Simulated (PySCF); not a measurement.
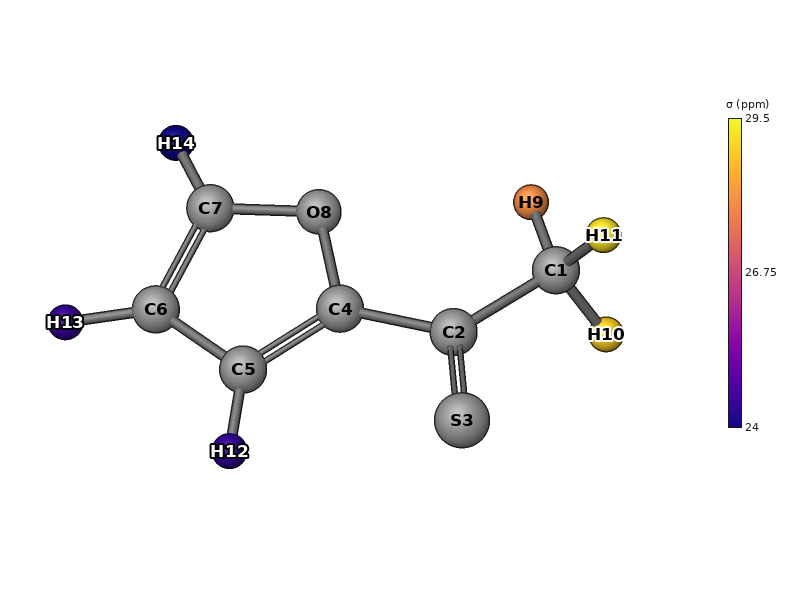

Atoms are coloured by their isotropic NMR shieldings (H only, the others grey). Geometry: a frame of a GFN2-xTB molecular-dynamics simulation, not a minimum. Method: GIAO PBE0/pcSseg-1 NMR shielding, non-relativistic, gas phase (PySCF 2.14.0).

Give the isotropic NMR shieldings of the H atoms atom by atom.

| atom | σ (ppm) |
| --- | --- |
| H9 | 27.99 |
| H10 | 28.96 |
| H11 | 29.20 |
| H12 | 24.40 |
| H13 | 24.45 |
| H14 | 24.02 |

Run time: the PBE0/pcSseg-1 NMR shielding run behind this (14 atoms in its input) took 60 s on one thread (processor not recorded).
